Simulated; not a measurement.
## Geometry relaxation of Si2N (part 1 of 2)

The run: geometry relaxation of Si2N (slab, 3 atoms in the cell). Method and program: DFT PBE+D3(BJ), scalar-relativistic, plane waves, PAW, PAW set soft_1, spin-polarised.

The input holds or restrains some coordinates. Forces given for the steps count only the free coordinates.

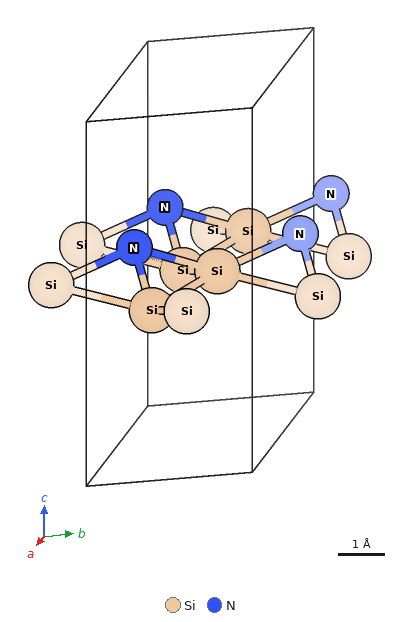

Figure 1. The structure as given in the input (ball-and-stick view of the 2 × 1 repeat of the cell, with the vacuum cut short, seen slightly off an axis; neighbours outside the cell are drawn fainter). An atom can appear more than once, as a periodic image. Near neighbours in the periodic cell (some may lie outside the picture): Si has 2 N at 2.04 Å and 3 Si at 2.27 Å; Si has 1 N at 1.60 Å and 3 Si at 2.27 Å; N has 3 Si at 1.60 to 2.04 Å.

Input file
```yaml
crystal:
  lattice:
    - [3.8475254748, 0.0, 0.0]
    - [-1.9237627374, 3.3320548028, 0.0]
    - [0.0, 0.0, 15.9707979143]
  atoms:
    - { symbol: Si, position: [0.3333333333, 0.6666666667, 0.279935789] }
    - { symbol: Si, position: [0.6666666667, 0.3333333333, 0.2504571169] }
    - { symbol: "N", position: [0.3333333333, 1.1666666667, 0.3228354927], spin: 3.0 }
basis:
  ecutwfc: 420
kpoints:
  mp_grid: { grid: [9, 9, 1] }
hamiltonian:
  xc: pbe
  pseudopotentials: { kind: paw, paw: { folder: soft_1 } }
  dispersion: d3bj
scf:
  occupations: { method: gaussian, width: 0.1 }
output:
  forces: true
  eigenvalues: true
  populations: true
magnetization:
  spin_polarized: true
relax:
  adjacent_minimum: "off"
  f_tol: 0.025
  max_steps: 16
  constraints: [{ sites: [0, 1] }, { sites: [2], fix: xy }]
efield:
  axis: 3
  dipole_correction: true
  ramp_width: 0.04
```

Hardware: 1 thread of Arm Neoverse N1, 24 GiB of memory available, shared host.

Run as:
```bash
dft run input.yaml --threads 1 --pin off --max-ram 3072MiB --backend cpu --events-out ev --progress --plain --runs-dir out
```

Log
```
Engine: dft, aarch64-unknown-linux-gnu
Pseudopotentials: kind: paw
Pseudopotential: Si, paw, valence charge 4, recommended cutoff 420 eV (normal), [file]
Pseudopotential: N, paw, valence charge 5, recommended cutoff 420 eV (normal), [file]
Functional definition: PBE
  parameter kappa = 0.804
  parameter beta = 0.06672455060314922
  exchange = pbe_x(kappa = kappa, mu = beta*pi^2/3)
  correlation = pbe_c(beta = beta)
Crystal: 3 atoms, lattice volume = 204.748 Å³
Basis set: ecut = 420 eV, 4001 PW (Γ), exchange–correlation on 54×54×216 points (8 copies of the dense FFT grid, shifted against one another)
Bands: 12, of which v1, the nominal top of the filled ones, is band 7 counted from 1 (6 counted from 0)
Symmetry: 2 space group operations
k-points: 25 of 81 (time reversal used)
Non-local potential: Si, projectors of the file, l = 0: 2, l = 1: 2, l = 2: 1
Non-local potential: N, projectors of the file, l = 0: 2, l = 1: 2, l = 2: 1
PAW form: soft (Blöchl's): semilocal exchange-correlation on the pseudo side does not see the compensation charge
PAW one-centre angular grid: Si, 110 points (default); XC on 64 Gauss nodes
PAW one-centre angular grid: N, 110 points (default); XC on 64 Gauss nodes
Initial density: superposition of atomic densities (neutral atoms: chi_scale 0, normalization atom)
Starting moments: Σ|m| = 3 μB on 1 of 3 sites
Initial wavefunctions: pseudopotential atomic-orbital guess
Functional: x = pbe(κ = 0.804, μ = 0.2195149727645171), c = pbe(β = 0.06672455060314922)
SCF iter   1: F=—  HF=-1652.429828 eV  |F-HF|=—  |Δ(HF+E_count)|=         —  Δρ=6.21e-2 (↑2.01e-2 ↓6.21e-2)  dr2=8.42e0  dr2_m=2.68e0  M=0.857 μB ∫|m|=1.055 μB  β_m=0.30  ethr=3.10e-3  p=0.000 e·Å  D=3.61e-7 V/Å  ΔV_dip=-0.00 eV  dr2_dipole=2.04e-1  V_vac-E_F(+/−)=6.68/6.68 eV  ⟨swp⟩=9.6  Hψ=6115  notcnv=0
efield: sawtooth ramp at fractional position 0.7666 (placed from the atoms, in the widest stretch of the axis that holds none; the zero of the levels goes with the place), width 0.0400; the density the first Hamiltonian is built on has a dipole p = 0.000 e·Å; the dipole correction subtracts the counter field D = 3.61e-7 V/Å, which shifts the + side's vacuum level by -0.00 eV against the − side's; the planar-averaged density in the ramp window peaks in size at 1.3e-6 e/Å³
preconditioner: auto → LDOS  [metal: Δε(μ)=0.088 eV  Ē_g=9.893 eV  σ=0.100 eV  W_gap=0.45  n_scr=8 (ndim 8)  ℏωp=8.6 eV  f_vac=0.649  D(μ)=0.76/eV (n_scr^D=4)]
spin=Collinear: LDOS preconditioning applied to the charge; magnetization (m = ρ↑ − ρ↓) channel mixes plain (no charge-response kernel on spin).
SCF iter   2: F=—  HF=-1652.139635 eV  |F-HF|=—  |Δ(HF+E_count)|=   2.90e-1  Δρ=4.11e-2 (↑1.70e-2 ↓4.11e-2)  dr2=3.01e0  dr2_m=1.43e0  M=0.756 μB ∫|m|=0.910 μB  β_m=0.30  ethr=3.10e-3  p=0.004 e·Å  D=3.83e-3 V/Å  ΔV_dip=-0.06 eV  dr2_dipole=1.26e-1  V_vac-E_F(+/−)=5.91/5.97 eV  ⟨swp⟩=3.3  Hψ=1693  notcnv=0  defer=54  κ⁻¹=1.0e0(r=1)
SCF iter   3: F=—  HF=-1652.010930 eV  |F-HF|=—  |Δ(HF+E_count)|=   1.29e-1  Δρ=2.24e-2 (↑2.24e-2 ↓1.91e-2)  dr2=1.00e-1  dr2_m=7.77e-1  M=0.747 μB ∫|m|=0.848 μB  β_m=0.30  ethr=3.10e-3  p=-0.021 e·Å  D=-1.82e-2 V/Å  ΔV_dip=0.29 eV  dr2_dipole=4.64e-3  V_vac-E_F(+/−)=5.17/4.88 eV  ⟨swp⟩=4.1  Hψ=1637  notcnv=0  defer=55  κ⁻¹=1.6e-2(r=2)
SCF iter   4: F=—  HF=-1652.245562 eV  |F-HF|=—  |Δ(HF+E_count)|=   2.35e-1  Δρ=1.70e-2 (↑1.45e-2 ↓1.70e-2)  dr2=6.85e-2  dr2_m=4.61e-1  M=0.725 μB ∫|m|=0.797 μB  β_m=0.30  ethr=7.71e-4  p=-0.039 e·Å  D=-3.43e-2 V/Å  ΔV_dip=0.55 eV  dr2_dipole=5.35e-3  V_vac-E_F(+/−)=5.45/4.90 eV  ⟨swp⟩=2.8  Hψ=1422  notcnv=0  defer=62  κ⁻¹=1.8e-3(r=3)
SCF iter   5: F=—  HF=-1652.380005 eV  |F-HF|=—  |Δ(HF+E_count)|=   1.34e-1  Δρ=1.23e-2 (↑1.23e-2 ↓1.20e-2)  dr2=1.79e-3  dr2_m=2.77e-1  M=0.692 μB ∫|m|=0.746 μB  β_m=0.30  ethr=5.27e-4  p=-0.057 e·Å  D=-5.03e-2 V/Å  ΔV_dip=0.80 eV  dr2_dipole=3.59e-5  V_vac-E_F(+/−)=5.44/4.64 eV  ⟨swp⟩=2.5  Hψ=872  notcnv=0  defer=62  κ⁻¹=1.3e-4(r=4)
SCF iter   6: F=—  HF=-1652.462524 eV  |F-HF|=—  |Δ(HF+E_count)|=   8.25e-2  Δρ=9.90e-3 (↑9.35e-3 ↓9.90e-3)  dr2=2.24e-3  dr2_m=1.74e-1  M=0.660 μB ∫|m|=0.702 μB  β_m=0.30  ethr=1.38e-5  p=-0.060 e·Å  D=-5.29e-2 V/Å  ΔV_dip=0.84 eV  dr2_dipole=2.78e-4  V_vac-E_F(+/−)=5.47/4.63 eV  ⟨swp⟩=3.1  Hψ=1362  notcnv=0  defer=62  κ⁻¹=1.4e-5(r=5)
SCF iter   7: F=—  HF=-1652.512193 eV  |F-HF|=—  |Δ(HF+E_count)|=   4.97e-2  Δρ=7.90e-3 (↑7.40e-3 ↓7.90e-3)  dr2=1.75e-3  dr2_m=1.10e-1  M=0.632 μB ∫|m|=0.666 μB  β_m=0.89  ethr=1.38e-5  p=-0.062 e·Å  D=-5.49e-2 V/Å  ΔV_dip=0.88 eV  dr2_dipole=2.27e-4  V_vac-E_F(+/−)=5.48/4.60 eV  ⟨swp⟩=2.1  Hψ=924  notcnv=0  defer=62
Mixer restart at iter 7: flushing history
spin-set hold released at iteration 7 (site moments contracting): the magnetisation degrees of freedom join the quasi-Newton model from the next iteration; the mixer history was flushed
SCF iter   8: F=—  HF=-1652.573584 eV  |F-HF|=—  |Δ(HF+E_count)|=   6.14e-2  Δρ=3.28e-3 (↑2.64e-3 ↓3.28e-3)  dr2=3.73e-3  dr2_m=1.63e-2  M=0.567 μB ∫|m|=0.588 μB  β_m=0.41  ethr=1.35e-5  p=-0.063 e·Å  D=-5.54e-2 V/Å  ΔV_dip=0.89 eV  dr2_dipole=5.35e-4  V_vac-E_F(+/−)=5.48/4.59 eV  ⟨swp⟩=3.6  Hψ=1298  notcnv=0  defer=62
density mixer auto → msr1: a metal under ldos (density of states about μ 0.89 of a free-electron gas's, 8 screened modes)
SCF iter   9: F=—  HF=-1652.588483 eV  |F-HF|=—  |Δ(HF+E_count)|=   1.49e-2  Δρ=6.79e-4 (↑6.00e-4 ↓6.79e-4)  dr2=2.48e-3  dr2_m=5.86e-4  M=0.516 μB ∫|m|=0.530 μB  β_m=0.70  ethr=1.35e-5  p=-0.065 e·Å  D=-5.71e-2 V/Å  ΔV_dip=0.91 eV  dr2_dipole=3.98e-4  V_vac-E_F(+/−)=5.48/4.57 eV  ⟨swp⟩=3.4  Hψ=1281  notcnv=0  defer=62
SCF iter  10: F=—  HF=-1652.596632 eV  |F-HF|=—  |Δ(HF+E_count)|=   8.15e-3  Δρ=2.04e-4 (↑2.03e-4 ↓2.04e-4)  dr2=3.68e-4  dr2_m=5.14e-5  M=0.489 μB ∫|m|=0.499 μB  β_m=0.85  ethr=1.35e-5  p=-0.068 e·Å  D=-6.02e-2 V/Å  ΔV_dip=0.96 eV  dr2_dipole=6.01e-5  V_vac-E_F(+/−)=5.51/4.54 eV  ⟨swp⟩=2.0  Hψ=940  notcnv=0  defer=62
SCF iter  11: F=—  HF=-1652.596724 eV  |F-HF|=—  |Δ(HF+E_count)|=   9.19e-5  Δρ=1.16e-4 (↑1.16e-4 ↓9.90e-5)  dr2=8.93e-5  dr2_m=1.52e-5  M=0.479 μB ∫|m|=0.489 μB  β_m=0.93  ethr=2.83e-6  p=-0.069 e·Å  D=-6.11e-2 V/Å  ΔV_dip=0.98 eV  dr2_dipole=1.34e-5  V_vac-E_F(+/−)=5.51/4.54 eV  ⟨swp⟩=2.7  Hψ=870  notcnv=0  defer=62
SCF iter  12: F=—  HF=-1652.596781 eV  |F-HF|=—  |Δ(HF+E_count)|=   5.74e-5  Δρ=4.27e-5 (↑4.27e-5 ↓3.68e-5)  dr2=7.71e-6  dr2_m=1.91e-6  M=0.468 μB ∫|m|=0.478 μB  β_m=0.96  ethr=1.20e-7  p=-0.070 e·Å  D=-6.19e-2 V/Å  ΔV_dip=0.99 eV  dr2_dipole=1.97e-7  V_vac-E_F(+/−)=5.52/4.53 eV  ⟨swp⟩=13.1  Hψ=5528  notcnv=0
SCF iter  13: F=—  HF=-1652.596789 eV  |F-HF|=—  |Δ(HF+E_count)|=   7.19e-6  Δρ=2.43e-5 (↑2.21e-5 ↓2.43e-5)  dr2=2.90e-6  dr2_m=5.35e-7  M=0.465 μB ∫|m|=0.475 μB  β_m=0.98  ethr=5.93e-8  p=-0.070 e·Å  D=-6.20e-2 V/Å  ΔV_dip=0.99 eV  dr2_dipole=8.58e-9  V_vac-E_F(+/−)=5.52/4.53 eV  ⟨swp⟩=7.8  Hψ=3229  notcnv=0
SCF iter  14: F=—  HF=-1652.596791 eV  |F-HF|=—  |Δ(HF+E_count)|=   2.83e-6  Δρ=8.85e-6 (↑8.85e-6 ↓7.98e-6)  dr2=4.75e-7  dr2_m=5.92e-8  M=0.463 μB ∫|m|=0.472 μB  β_m=0.99  ethr=2.23e-8  p=-0.070 e·Å  D=-6.20e-2 V/Å  ΔV_dip=0.99 eV  dr2_dipole=2.46e-8  V_vac-E_F(+/−)=5.52/4.53 eV  ⟨swp⟩=7.8  Hψ=3129  notcnv=0
SCF iter  15: F=-1652.596792 eV  HF=-1652.596792 eV  |F-HF|=7.27e-8  |Δ(HF+E_count)|=   3.83e-7  Δρ=3.44e-6 (↑3.44e-6 ↓2.10e-6)  dr2=2.89e-8  dr2_m=1.03e-8  M=0.462 μB ∫|m|=0.472 μB  ethr=3.66e-9  p=-0.070 e·Å  D=-6.19e-2 V/Å  ΔV_dip=0.99 eV  dr2_dipole=3.47e-9  V_vac-E_F(+/−)=5.52/4.53 eV  ⟨swp⟩=6.2  Hψ=2596  notcnv=0
SCF 1 converged in 15 iterations: F = -1652.596792 eV  dr2 = 2.89e-8
  greatest PAW one-centre occupation: 0.830 electrons in one spin orbital (limit 2), on the N atom at site 2 (counted from 0), in its partial waves of l = 0
relax step   1: F+E_penalty+E_count = -1652.59679180 eV  Δ(F+E_penalty+E_count) = +0.000e0 eV  max|allowed force component| = 2.514e0 eV/Å  Δτ_max = 0.0000 Å  (15 SCF iters, dr2 threshold 1.56e-5 eV, accepted)
Initial density: handed on by an earlier stage of this run
Starting moments: Σ|m| = 3 μB on 1 of 3 sites; this step starts from the density that it was given
Initial wavefunctions: those handed on with the density
iter 1 solved again at ethr=1.77e-4 eV; its pass at ethr=3.10e-3 eV (dr2=2.30e-2 eV) is discarded
SCF iter   1: F=—  HF=-1652.673196 eV  |F-HF|=—  |Δ(HF+E_count)|=         —  Δρ=4.59e-3 (↑2.99e-3 ↓4.59e-3)  dr2=2.26e-2  dr2_m=2.27e-2  M=0.497 μB ∫|m|=0.508 μB  β_m=1.20  ethr=1.77e-4  p=-0.070 e·Å  D=-6.19e-2 V/Å  ΔV_dip=0.99 eV  dr2_dipole=2.85e-5  V_vac-E_F(+/−)=5.52/4.53 eV  ⟨swp⟩=1.1  Hψ=2987  notcnv=0  defer=56
efield: sawtooth ramp at fractional position 0.7666 (handed on by an earlier solve), width 0.0400; the density the first Hamiltonian is built on has a dipole p = -0.070 e·Å; the dipole correction subtracts the counter field D = -6.19e-2 V/Å, which shifts the + side's vacuum level by +0.99 eV against the − side's; the planar-averaged density in the ramp window peaks in size at 1.7e-6 e/Å³
preconditioner: auto → LDOS  [metal: Δε(μ)=0.026 eV  Ē_g=8.589 eV  σ=0.100 eV  W_gap=0.14  n_scr=8 (ndim 8)  ℏωp=8.6 eV  f_vac=0.674  D(μ)=2.44/eV (n_scr^D=6)]
spin=Collinear: LDOS preconditioning applied to the charge; magnetization (m = ρ↑ − ρ↓) channel mixes plain (no charge-response kernel on spin).
SCF iter   2: F=—  HF=-1652.693623 eV  |F-HF|=—  |Δ(HF+E_count)|=   2.04e-2  Δρ=1.18e-3 (↑1.16e-3 ↓1.18e-3)  dr2=8.91e-3  dr2_m=3.01e-4  M=0.525 μB ∫|m|=0.533 μB  β_m=0.32  ethr=1.74e-4  p=-0.073 e·Å  D=-6.43e-2 V/Å  ΔV_dip=1.03 eV  dr2_dipole=1.76e-5  V_vac-E_F(+/−)=5.57/4.54 eV  ⟨swp⟩=2.1  Hψ=984  notcnv=0  defer=56
density mixer auto → msr1: a metal under ldos (density of states about μ 0.94 of a free-electron gas's, 8 screened modes)
SCF iter   3: F=—  HF=-1652.691709 eV  |F-HF|=—  |Δ(HF+E_count)|=   1.91e-3  Δρ=9.04e-4 (↑9.04e-4 ↓7.28e-4)  dr2=3.13e-3  dr2_m=4.40e-4  M=0.535 μB ∫|m|=0.543 μB  β_m=0.58  ethr=6.86e-5  p=-0.075 e·Å  D=-6.66e-2 V/Å  ΔV_dip=1.06 eV  dr2_dipole=1.49e-6  V_vac-E_F(+/−)=5.61/4.55 eV  ⟨swp⟩=1.5  Hψ=694  notcnv=0  defer=56
SCF iter   4: F=—  HF=-1652.691732 eV  |F-HF|=—  |Δ(HF+E_count)|=   2.31e-5  Δρ=2.37e-4 (↑1.69e-4 ↓2.37e-4)  dr2=1.88e-4  dr2_m=4.63e-5  M=0.550 μB ∫|m|=0.559 μB  β_m=0.74  ethr=2.41e-5  p=-0.080 e·Å  D=-7.03e-2 V/Å  ΔV_dip=1.12 eV  dr2_dipole=3.28e-6  V_vac-E_F(+/−)=5.67/4.55 eV  ⟨swp⟩=2.7  Hψ=882  notcnv=0  defer=56
SCF iter   5: F=—  HF=-1652.691930 eV  |F-HF|=—  |Δ(HF+E_count)|=   1.98e-4  Δρ=1.06e-4 (↑9.46e-5 ↓1.06e-4)  dr2=3.16e-5  dr2_m=1.53e-5  M=0.563 μB ∫|m|=0.571 μB  β_m=0.87  ethr=1.45e-6  p=-0.081 e·Å  D=-7.14e-2 V/Å  ΔV_dip=1.14 eV  dr2_dipole=2.03e-6  V_vac-E_F(+/−)=5.69/4.55 eV  ⟨swp⟩=2.7  Hψ=879  notcnv=0  defer=56
iter 6 did not close the SCF: its close was put off for a magnetic moment that had not settled (scf_convergence_deferred on its scf_iter line)
SCF iter   6: F=-1652.691983 eV  HF=-1652.691981 eV  |F-HF|=2.05e-6  |Δ(HF+E_count)|=   5.10e-5  Δρ=5.07e-5 (↑5.07e-5 ↓3.33e-5)  dr2=7.08e-6  dr2_m=2.19e-6  M=0.574 μB ∫|m|=0.582 μB  β_m=0.94  ethr=2.43e-7  p=-0.081 e·Å  D=-7.16e-2 V/Å  ΔV_dip=1.14 eV  dr2_dipole=1.20e-7  V_vac-E_F(+/−)=5.69/4.55 eV  ⟨swp⟩=13.2  Hψ=4315  notcnv=0
iter 7 did not close the SCF: its close was put off for a magnetic moment that had not settled (scf_convergence_deferred on its scf_iter line)
SCF iter   7: F=-1652.691991 eV  HF=-1652.691990 eV  |F-HF|=1.12e-6  |Δ(HF+E_count)|=   9.06e-6  Δρ=1.48e-5 (↑1.48e-5 ↓1.32e-5)  dr2=1.06e-6  dr2_m=1.90e-7  M=0.578 μB ∫|m|=0.586 μB  β_m=0.96  ethr=5.44e-8  p=-0.081 e·Å  D=-7.14e-2 V/Å  ΔV_dip=1.14 eV  dr2_dipole=3.43e-8  V_vac-E_F(+/−)=5.69/4.55 eV  ⟨swp⟩=5.5  Hψ=3137  notcnv=0
SCF iter   8: F=-1652.691992 eV  HF=-1652.691992 eV  |F-HF|=2.00e-7  |Δ(HF+E_count)|=   2.03e-6  Δρ=7.12e-6 (↑7.12e-6 ↓6.06e-6)  dr2=2.08e-7  dr2_m=4.65e-8  M=0.579 μB ∫|m|=0.588 μB  ethr=8.12e-9  p=-0.081 e·Å  D=-7.14e-2 V/Å  ΔV_dip=1.14 eV  dr2_dipole=6.84e-9  V_vac-E_F(+/−)=5.69/4.55 eV  ⟨swp⟩=4.6  Hψ=2581  notcnv=0
SCF 2 converged in 8 iterations: F = -1652.691992 eV  dr2 = 2.08e-7
  greatest PAW one-centre occupation: 0.829 electrons in one spin orbital (limit 2), on the N atom at site 2 (counted from 0), in its partial waves of l = 0
relax step   2: F+E_penalty+E_count = -1652.69199186 eV  Δ(F+E_penalty+E_count) = -9.520e-2 eV  max|allowed force component| = 1.510e0 eV/Å  Δτ_max = 0.0476 Å  (8 SCF iters, dr2 threshold 1.00e-4 eV, accepted)
iter 1 solved again at ethr=4.04e-4 eV; its pass at ethr=3.10e-3 eV (dr2=5.25e-2 eV) is discarded
```
